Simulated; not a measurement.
# C2H15NSi4: molecular dynamics

Aim: follow the molecule's vibrations and see whether its bonds hold. The start is relaxed first. Runs: 150 steps of 0.5 fs at constant energy, with velocities drawn for 2000 K; 150 steps of 0.5 fs at constant energy, with velocities drawn for 500 K. SMILES of the start: CN(C)[Si]([SiH3])([SiH3])[SiH3].

Method: RKS BLYP-D4/STO-3G.

### 1 Starting point

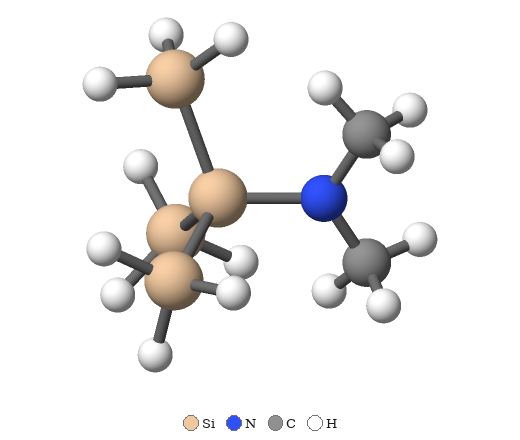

Start, viewed from a chosen angle; silicon light orange, nitrogen blue, carbon grey, hydrogen white.

Coordinates:

```xyz
22

Si    0.0000    0.0000    0.0000
N     0.0000    0.0000    1.8200
C    -1.2162   -0.3762    2.5550
H    -1.8642   -0.9999    1.9045
H    -0.9378   -0.9533    3.4614
H    -1.7663    0.5401    2.8549
C     1.2162    0.3762    2.5550
H     1.4641   -0.4163    3.2916
H     2.0585    0.4943    1.8418
H     1.0457    1.3351    3.0874
Si    2.0935    0.0000   -0.7393
H     2.5508   -1.3762   -0.9079
H     2.1573    0.6939   -2.0222
H     2.9510    0.6823    0.2255
Si   -1.0456    1.8115   -0.7393
H    -2.4302    1.4780   -1.0607
H    -1.0215    2.8436    0.2931
H    -0.3743    2.3069   -1.9374
Si   -1.0456   -1.8115   -0.7393
H    -1.7029   -2.4846    0.3772
H    -2.0454   -1.4265   -1.7311
H    -0.0777   -2.7173   -1.3511
```

### 2 Preparing the start

File input.yaml:

```yaml
crystal:
  periodic: [false, false, false]
  atoms:
    - { symbol: Si, position_ang: [0.0, 0.0, 0.0] }
    - { symbol: "N", position_ang: [0.0, 0.0, 1.82] }
    - { symbol: C, position_ang: [-1.2162, -0.3762, 2.555] }
    - { symbol: H, position_ang: [-1.8642, -0.9999, 1.9045] }
    - { symbol: H, position_ang: [-0.9378, -0.9533, 3.4614] }
    - { symbol: H, position_ang: [-1.7663, 0.5401, 2.8549] }
    - { symbol: C, position_ang: [1.2162, 0.3762, 2.555] }
    - { symbol: H, position_ang: [1.4641, -0.4163, 3.2916] }
    - { symbol: H, position_ang: [2.0585, 0.4943, 1.8418] }
    - { symbol: H, position_ang: [1.0457, 1.3351, 3.0874] }
    - { symbol: Si, position_ang: [2.0935, 0.0, -0.7393] }
    - { symbol: H, position_ang: [2.5508, -1.3762, -0.9079] }
    - { symbol: H, position_ang: [2.1573, 0.6939, -2.0222] }
    - { symbol: H, position_ang: [2.951, 0.6823, 0.2255] }
    - { symbol: Si, position_ang: [-1.0456, 1.8115, -0.7393] }
    - { symbol: H, position_ang: [-2.4302, 1.478, -1.0607] }
    - { symbol: H, position_ang: [-1.0215, 2.8436, 0.2931] }
    - { symbol: H, position_ang: [-0.3743, 2.3069, -1.9374] }
    - { symbol: Si, position_ang: [-1.0456, -1.8115, -0.7393] }
    - { symbol: H, position_ang: [-1.7029, -2.4846, 0.3772] }
    - { symbol: H, position_ang: [-2.0454, -1.4265, -1.7311] }
    - { symbol: H, position_ang: [-0.0777, -2.7173, -1.3511] }
basis:
  gaussian: { orbitals: STO-3G }
hamiltonian:
  xc: blyp
  dispersion: d4
relax:
  f_tol: 0.02
  max_steps: 40
output:
  orbitals: {}
```

The run is started by

```console
$ dft run input.yaml --threads 1 --pin off --max-ram 2048MiB --backend cpu --events-out ev --progress --plain --runs-dir out
```

Log, cut to the lines that bear on the results:

```text
Warning: RAYON_NUM_THREADS=1 ignored (pool sized by the plan → 1); use --threads N
[...]
Functional definition: BLYP
[...]
902 factors; integrals over basis functions are off by at most 1.2e-5 eV
[...]
mean field -34901.95906741 eV, -1282.6233383299 hartree, gradient 4.0e-5 eV, S^2 0.000000; 0 other end points of the search recorded, 0 dependent functions left out
[...]
reference -34901.95942948 eV, -1282.6233516358 hartree; 45, 45 occupied and 21, 21 virtual orbitals, 902 factors
relax step   1: F+E_penalty+E_count = -34903.44684150 eV  Δ(F+E_penalty+E_count) = +0.000e0 eV  max|allowed force component| = 2.927e0 eV/Å  Δτ_max = 0.0000 Å  (23 SCF iters, accepted)
[...]
relax step   6: F+E_penalty+E_count = -34904.02386249 eV  Δ(F+E_penalty+E_count) = -2.027e-3 eV  max|allowed force component| = 6.885e-1 eV/Å  Δτ_max = 0.1892 Å  (24 SCF iters, accepted)
[...]
relax step  11: F+E_penalty+E_count = -34904.10481179 eV  Δ(F+E_penalty+E_count) = -3.311e-3 eV  max|allowed force component| = 1.428e-1 eV/Å  Δτ_max = 0.0976 Å  (25 SCF iters, accepted)
[...]
relax step  16: F+E_penalty+E_count = -34904.11584523 eV  Δ(F+E_penalty+E_count) = -2.424e-3 eV  max|allowed force component| = 7.264e-2 eV/Å  Δτ_max = 0.0967 Å  (25 SCF iters, accepted)
[...]
relax step  19: F+E_penalty+E_count = -34904.12081381 eV  Δ(F+E_penalty+E_count) = -2.188e-3 eV  max|allowed force component| = 5.688e-2 eV/Å  Δτ_max = 0.0799 Å  (25 SCF iters, accepted)
relax step  20: F+E_penalty+E_count = -34904.11674098 eV  Δ(F+E_penalty+E_count) = +4.073e-3 eV  max|allowed force component| = 2.610e-1 eV/Å  Δτ_max = 0.1955 Å  (25 SCF iters, rejected (line search))
```

### 3 More of the same log: start relaxed

Output, continued, cut to the lines that bear on the results:

```text
relax step  21: F+E_penalty+E_count = -34904.10556456 eV  Δ(F+E_penalty+E_count) = +1.525e-2 eV  max|allowed force component| = 5.064e-1 eV/Å  Δτ_max = 0.0420 Å  (26 SCF iters, rejected (line search))
[...]
relax step  24: F+E_penalty+E_count = -34904.12297234 eV  Δ(F+E_penalty+E_count) = -1.195e-4 eV  max|allowed force component| = 1.233e-1 eV/Å  Δτ_max = 0.0931 Å  (25 SCF iters, accepted)
[...]
Atom 18 at    -1.111284    -1.808053    -0.939292 Å, force    -0.002918    -0.000788    -0.003969 eV/Å
Atom 19 at    -2.501893    -1.819226    -0.509699 Å, force    -0.001313     0.001511     0.001259 eV/Å
Atom 20 at    -1.109515    -1.661653    -2.387483 Å, force     0.000694     0.001084    -0.001935 eV/Å
Atom 21 at    -0.536145    -3.107236    -0.626659 Å, force     0.002377    -0.001161     0.002362 eV/Å
Dipole moment:    -0.066367     0.133918     0.017964 e Å
```

Run time: 4.6 min. Hardware: 1 thread of Arm Neoverse V1, shared host; peak memory 0.15 GiB.

Relaxation path, one in 2:

| step | energy from step 1 (eV) | largest force component (eV/Å) |
| --- | --- | --- |
| 1 | 0.0000 | 2.9272 |
| 3 | -0.4624 | 0.2640 |
| 5 | -0.5750 | 0.5503 |
| 7 | -0.6375 | 0.1722 |
| 9x | -0.6474 | 0.3384 |
| 11 | -0.6580 | 0.1428 |
| 13 | -0.6625 | 0.1097 |
| 15x | -0.6664 | 0.2351 |
| 17 | -0.6704 | 0.1165 |
| 19 | -0.6740 | 0.0569 |
| 21x | -0.6587 | 0.5064 |
| 23 | -0.6760 | 0.0495 |
| 25 | -0.6772 | 0.0502 |
| 27 | -0.6784 | 0.0324 |
| 29x | -0.6309 | 0.5066 |
| 31 | -0.6791 | 0.0266 |
| 33 | -0.6794 | 0.0277 |
| 34 | -0.6796 | 0.0068 |

Step 1 is the start. 6 steps were tried and not accepted (9, 15, 20, 21, 28, 29; marked x where the table lists them).

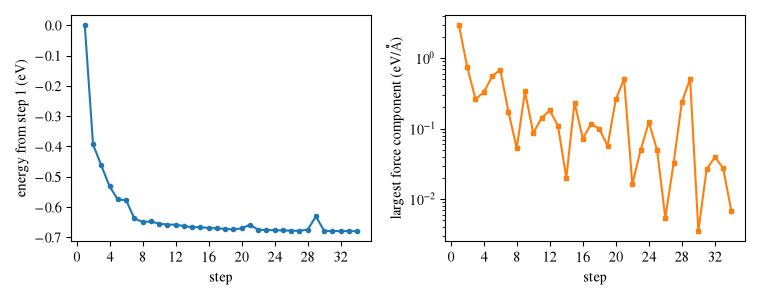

How energy and force went from step to step.

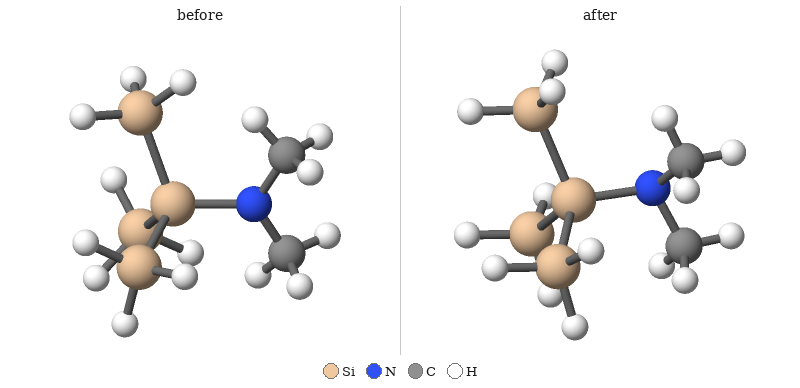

Before and after, at one scale.

After: Bond lengths (14 of 21 bonds, heavy atoms first): Si1–N2 1.830 Å, N2–C3 1.526 Å, N2–C7 1.526 Å, Si1–Si11 2.275 Å, Si1–Si15 2.288 Å, Si1–Si19 2.275 Å, C3–H4 1.112 Å, C3–H5 1.113 Å, C3–H6 1.122 Å, C7–H8 1.113 Å, C7–H9 1.112 Å, C7–H10 1.121 Å, Si11–H12 1.455 Å, Si11–H13 1.456 Å. Angles (14 of 39 angles, heavy atoms first): Si1–N2–C3 112.0°, Si1–N2–C7 112.2°, C3–N2–C7 107.6°, N2–Si1–Si11 106.5°, N2–Si1–Si15 112.9°, N2–Si1–Si19 106.5°, Si11–Si1–Si15 110.1°, Si11–Si1–Si19 110.6°, Si15–Si1–Si19 110.2°, N2–C3–H4 109.2°, N2–C3–H5 109.1°, N2–C3–H6 114.4°, N2–C7–H8 109.1°, N2–C7–H9 109.2°.

### 4 Run 1

150 steps of 0.5 fs at constant energy, with velocities drawn for 2000 K, from the relaxed start.

File input.yaml:

```yaml
crystal:
  periodic: [false, false, false]
  atoms:
    - { symbol: Si, position_ang: [0.064885, -0.109418, 0.012862] }
    - { symbol: "N", position_ang: [0.246208, -0.533495, 1.783733] }
    - { symbol: C, position_ang: [-1.102965, -0.620135, 2.491848] }
    - { symbol: H, position_ang: [-1.73524, -1.379362, 1.982073] }
    - { symbol: H, position_ang: [-0.942205, -0.946902, 3.543733] }
    - { symbol: H, position_ang: [-1.674122, 0.344866, 2.520615] }
    - { symbol: C, position_ang: [1.097528, 0.485309, 2.536188] }
    - { symbol: H, position_ang: [1.225754, 0.145605, 3.588467] }
    - { symbol: H, position_ang: [2.101862, 0.542344, 2.062721] }
    - { symbol: H, position_ang: [0.667111, 1.520515, 2.56428] }
    - { symbol: Si, position_ang: [2.168284, -0.011446, -0.847924] }
    - { symbol: H, position_ang: [2.980363, -1.141088, -0.422078] }
    - { symbol: H, position_ang: [2.111585, -0.030937, -2.302381] }
    - { symbol: H, position_ang: [2.860148, 1.209105, -0.460058] }
    - { symbol: Si, position_ang: [-1.013606, 1.881053, -0.320313] }
    - { symbol: H, position_ang: [-2.416412, 1.820006, 0.064887] }
    - { symbol: H, position_ang: [-0.402625, 2.967922, 0.431566] }
    - { symbol: H, position_ang: [-0.968314, 2.252326, -1.727986] }
    - { symbol: Si, position_ang: [-1.111284, -1.808053, -0.939292] }
    - { symbol: H, position_ang: [-2.501893, -1.819226, -0.509699] }
    - { symbol: H, position_ang: [-1.109515, -1.661653, -2.387483] }
    - { symbol: H, position_ang: [-0.536145, -3.107236, -0.626659] }
basis:
  gaussian: { orbitals: STO-3G }
hamiltonian:
  xc: blyp
  dispersion: d4
md:
  timestep: 0.5
  n_steps: 150
  ensemble: nve
  temperature: 2000.0
  initial_velocities: maxwell_boltzmann
  seed: 495853
```

The run is started by

```console
$ dft run input.yaml --threads 1 --pin off --max-ram 2048MiB --backend cpu --events-out ev --progress --plain --runs-dir out
```

Log, cut to the lines that bear on the results:

```text
Warning: RAYON_NUM_THREADS=1 ignored (pool sized by the plan → 1); use --threads N
[...]
[... 1 set-up line as earlier in the session ...]
[...]
908 factors; integrals over basis functions are off by at most 1.4e-5 eV
[...]
mean field -34902.66157872 eV, -1282.6491551441 hartree, gradient 6.4e-5 eV, S^2 0.000000; 0 other end points of the search recorded, 0 dependent functions left out
[...]
reference -34902.66193673 eV, -1282.6491683010 hartree; 45, 45 occupied and 21, 21 virtual orbitals, 908 factors
[...]
md step    54: t =    27.00 fs  T =  1178.1 K  F+E_penalty+E_count = -34901.99315472 eV  E_kin = 3.045517 eV  conserved = -34898.94763724 eV  (27 SCF iters, 3 dispersion substeps)
[...]
md step    72: t =    36.00 fs  T =   663.6 K  F+E_penalty+E_count = -34900.65226456 eV  E_kin = 1.715638 eV  conserved = -34898.93662687 eV  (26 SCF iters, 3 dispersion substeps)
md step    73: t =    36.50 fs  T =   634.9 K  F+E_penalty+E_count = -34900.57794584 eV  E_kin = 1.641330 eV  conserved = -34898.93661564 eV  (26 SCF iters, 3 dispersion substeps)
```

### 5 The output, continued: dynamics from the start

Output, continued, cut to the lines that bear on the results:

```text
md step    74: t =    37.00 fs  T =   625.8 K  F+E_penalty+E_count = -34900.55525340 eV  E_kin = 1.617746 eV  conserved = -34898.93750748 eV  (25 SCF iters, 3 dispersion substeps)
[...]
md step    93: t =    46.50 fs  T =  1182.7 K  F+E_penalty+E_count = -34902.00028849 eV  E_kin = 3.057601 eV  conserved = -34898.94268712 eV  (26 SCF iters, 3 dispersion substeps)
[...]
Atom 18 at    -1.078228    -2.002799    -0.807976 Å, force    -1.468461     1.047913     2.891846 eV/Å
Atom 19 at    -2.309523    -1.817209     0.045445 Å, force     0.636326    -0.576787    -1.001463 eV/Å
Atom 20 at    -1.526046    -1.830863    -2.121528 Å, force    -0.132896    -0.489699    -1.626181 eV/Å
Atom 21 at    -0.461246    -3.191927    -0.262617 Å, force     0.128291    -0.450709    -0.672946 eV/Å
Dipole moment:    -0.100693     0.016504    -0.184276 e Å
```

Run time: 20 min. Hardware: 1 thread of Arm Neoverse V1, shared host; peak memory 0.14 GiB.

### 6 What the atoms did

One step in 6; energies are changes from step 0:

```
time (fs)  T (K)  potential energy change (meV/atom)  total energy change (meV/atom)
      0.0   2000                                 0.0                            0.00
      3.0   1127                               103.7                            1.13
      6.0    950                               123.9                            0.61
      9.0    861                               134.7                            0.89
     12.0   1149                               100.7                            0.69
     15.0    996                               118.8                            0.81
     18.0   1117                               104.5                            0.66
     21.0   1244                                89.1                            0.34
     24.0    754                               147.4                            1.05
     27.0   1178                                97.0                            0.38
     30.0   1281                                85.1                            0.68
     33.0   1195                                95.3                            0.71
     36.0    664                               157.9                            0.88
     39.0    704                               153.2                            0.86
     42.0   1036                               113.8                            0.49
     45.0   1121                               103.9                            0.56
     48.0   1108                               105.5                            0.63
     51.0   1118                               104.3                            0.59
     54.0    942                               125.0                            0.65
     57.0    817                               139.8                            0.75
     60.0   1018                               116.2                            0.81
     63.0   1101                               106.1                            0.49
     66.0    836                               137.5                            0.79
     69.0    728                               150.2                            0.79
     72.0   1010                               116.7                            0.42
     75.0    960                               122.9                            0.66
```

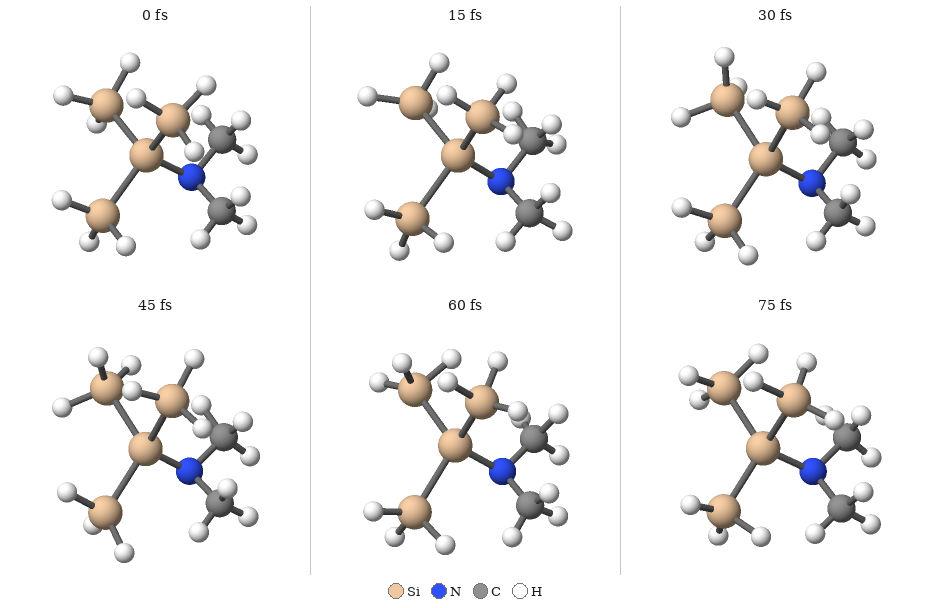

The system at six times, viewed from a chosen angle. Sticks join atoms within a bonding distance in each frame.

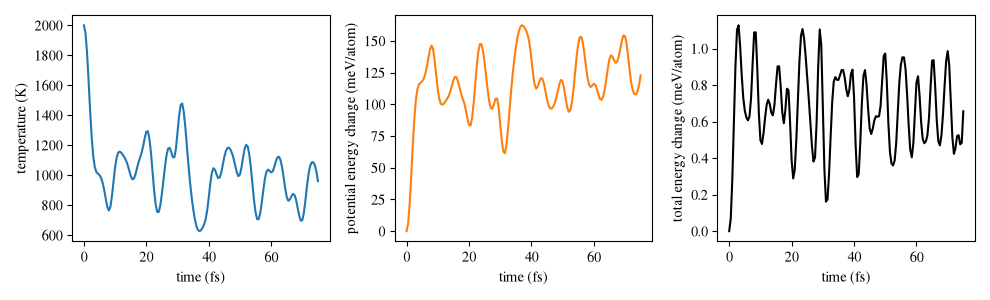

Traces against time; each panel has its own scale.

### 7 Snapshots as a file

Extended XYZ, with forces in eV/Å:

```xyz
22
time_fs=15.0 T=996 dE=2.6136
Si    0.077   -0.107    0.068   -0.906   -2.077   -1.421
N     0.283   -0.701    1.852   -0.707    1.305    0.774
C    -1.235   -0.634    2.393    0.716    0.801    3.167
H    -1.701   -1.515    1.893   -0.923    1.081   -0.387
H    -1.430   -0.817    3.536    1.595   -0.731   -1.389
H    -1.651    0.447    2.476   -0.183   -1.294   -1.965
C     1.054    0.473    2.549    4.964    0.266    0.162
H     1.549    0.288    3.566   -2.048   -0.619   -0.067
H     2.189    0.625    2.085   -3.331   -0.161   -0.287
H     0.545    1.465    2.586   -0.102   -0.025   -0.107
Si    2.120    0.092   -0.932    0.242    0.011    1.607
H     3.083   -0.523    0.022   -0.215    0.063   -0.899
H     2.342   -0.235   -2.337   -0.139   -0.242    0.186
H     2.323    1.502   -0.764    0.465    0.580   -0.301
Si   -0.919    1.934   -0.339   -1.196   -1.325    4.768
H    -2.279    2.397    0.131    1.020   -0.626   -0.477
H     0.065    2.675    0.372    0.296    1.032    0.406
H    -0.689    2.197   -1.608    0.406    0.959   -4.378
Si   -1.117   -1.909   -0.904    0.350    0.901   -0.609
H    -2.363   -1.714   -0.257   -1.092   -0.248    0.386
H    -1.504   -1.729   -2.366    0.758   -0.317    1.199
H    -0.705   -3.297   -0.571    0.030    0.665   -0.367
22
time_fs=30.0 T=1281 dE=1.8725
Si    0.042   -0.229    0.044    0.820    1.833    0.800
N     0.228   -0.718    1.881    0.026    0.667   -2.493
C    -1.244   -0.631    2.333    0.357   -0.311   -0.712
H    -1.867   -1.401    1.812    0.348    0.151    0.226
H    -1.208   -0.849    3.377   -0.517   -0.291    1.923
H    -1.710    0.353    2.166   -0.304    0.550    0.098
C     1.044    0.433    2.575   -6.886    0.021    1.813
H     1.146    0.025    3.588    1.135    0.433    0.533
H     1.834    0.605    1.959    4.163    0.682   -1.804
H     0.381    1.406    2.635    1.304   -1.308    0.026
Si    2.082    0.238   -0.951    1.419   -2.011    0.243
H     3.381   -0.008   -0.176   -1.476    0.305   -0.489
H     2.131   -0.771   -2.019    0.185    0.321    0.041
H     2.261    1.509   -1.622   -0.333    0.301    0.132
Si   -0.760    1.980   -0.322   -1.947   -1.397    4.915
H    -2.178    2.314    0.102    1.186   -0.435   -0.083
H     0.044    3.069    0.157    0.504    0.114    0.357
H    -0.827    2.144   -1.616   -0.030    0.506   -4.980
Si   -1.149   -1.937   -0.818    1.224   -1.272   -3.003
H    -2.459   -2.125   -0.275   -0.560    0.036    0.290
H    -1.286   -1.803   -2.367    0.045    0.013    2.041
H    -0.379   -3.233   -0.673   -0.663    1.093    0.128
22
time_fs=45.0 T=1121 dE=2.2854
Si    0.054   -0.231    0.038   -0.066    2.166   -1.548
N     0.155   -0.631    1.734   -0.376   -0.179    2.876
C    -1.240   -0.628    2.395   -2.183   -0.019   -1.930
H    -1.928   -1.382    1.881    1.133   -0.444    0.769
H    -1.125   -0.890    3.511   -0.606    0.889   -1.293
H    -1.922    0.305    2.038    1.794   -0.846    2.060
C     0.927    0.350    2.614    3.814   -1.624   -1.769
H     0.935   -0.049    3.687    0.956    0.158   -1.079
H     2.007    0.593    2.011   -2.728   -1.053    2.533
H     0.454    1.286    2.686   -1.394    2.724    0.039
Si    2.055    0.292   -0.997    0.440   -1.736   -0.005
H     3.199    0.617   -0.055   -0.906   -0.198   -0.932
H     2.373   -0.905   -1.854    0.286    1.013    0.502
H     1.748    1.410   -1.913    0.387   -0.311    0.392
Si   -0.648    1.972   -0.302   -0.562   -1.382    1.240
H    -1.948    2.068    0.347   -0.101    0.646   -0.185
H     0.258    3.029    0.161   -0.202   -0.259   -0.074
H    -0.790    2.030   -1.713   -0.286    0.481   -0.864
Si   -1.165   -1.983   -0.783    1.213    0.178   -1.080
H    -2.502   -2.386   -0.291    0.519    0.418   -0.110
H    -1.229   -1.617   -2.263   -0.052   -0.986    1.251
H    -0.161   -3.054   -0.420   -1.081    0.365   -0.796
22
time_fs=60.0 T=1018 dE=2.5567
Si    0.065   -0.124   -0.021   -0.647   -3.773    0.692
N     0.085   -0.574    1.791   -0.093   -0.259   -1.373
C    -1.294   -0.665    2.413    1.092   -1.261    1.894
H    -1.855   -1.550    2.091   -0.416   -0.059   -0.875
H    -1.126   -0.875    3.496    0.254   -0.095    0.026
H    -1.893    0.232    2.469   -0.958    1.310   -0.817
C     0.896    0.311    2.629   -3.579    3.520    4.450
H     1.034   -0.081    3.703   -1.393    0.198   -0.740
H     1.883    0.318    2.432    5.037    0.306   -2.650
H     0.558    1.537    2.778    0.664   -3.382   -0.594
Si    2.025    0.247   -1.051    1.610    2.575   -0.177
H     2.706    1.191   -0.109   -0.308   -0.686   -0.407
H     3.181   -0.477   -1.620   -0.852   -0.501    0.207
H     1.586    1.255   -2.085    0.381   -1.081    0.448
Si   -0.619    1.913   -0.272    0.521    3.699   -2.657
H    -1.707    2.542    0.355   -1.175   -0.017    1.073
H     0.566    2.716    0.175   -0.792   -0.470   -0.262
H    -0.869    2.410   -1.726    0.496   -1.042    1.633
Si   -1.114   -2.004   -0.786   -1.318   -0.530    0.253
H    -2.465   -2.049   -0.073    1.361   -0.029   -0.634
H    -1.467   -2.139   -2.197    0.080    0.730   -0.064
H    -0.480   -3.344   -0.648    0.036    0.849    0.574
22
time_fs=75.0 T=960 dE=2.7036
Si    0.034   -0.221   -0.054    0.728    1.718    0.859
N     0.050   -0.549    1.790    0.898   -0.137    1.349
C    -1.350   -0.727    2.473    1.154    2.120    0.459
H    -1.783   -1.541    1.868   -1.194    0.394    0.233
H    -1.360   -0.983    3.579    1.047   -0.733   -0.764
H    -1.878    0.299    2.582   -0.308   -1.240   -1.243
C     0.950    0.359    2.722    3.441   -5.443   -3.484
H     0.882   -0.050    3.719   -0.150   -0.133    1.215
H     2.128    0.220    2.357   -3.212    0.562    0.945
H     0.688    1.343    2.657   -0.989    4.489    0.086
Si    2.061    0.270   -1.086   -0.471   -1.934    0.000
H     2.555    1.417   -0.356    0.517    0.158   -0.293
H     3.032   -0.876   -1.124   -0.410    0.947    0.075
H     1.710    0.564   -2.509    0.336    0.115    0.863
Si   -0.647    2.009   -0.263    1.435   -0.992   -3.098
H    -1.614    2.251    0.741   -1.136    0.757    0.281
H     0.620    2.643    0.188   -0.852    0.177   -0.298
H    -0.869    2.390   -1.863    0.005   -0.355    3.224
Si   -1.078   -2.003   -0.808   -1.468    1.048    2.892
H    -2.309   -1.817    0.045    0.636   -0.577   -1.002
H    -1.526   -1.831   -2.122   -0.133   -0.490   -1.626
H    -0.461   -3.192   -0.263    0.128   -0.451   -0.673
```

Reading of run 1. The temperature starts at 2000 K and averages 961 K in the second half, where it ranges from 632 to 1202 K. About half is expected from a start at a minimum: kinetic energy passes into potential energy until both shares match. The total energy strays from its start by at most 1.13 meV/atom, 0.9 % of the mean kinetic energy, which is good for a step of 0.5 fs. The bonds all hold.

(Part 1 of 2 ends here.)
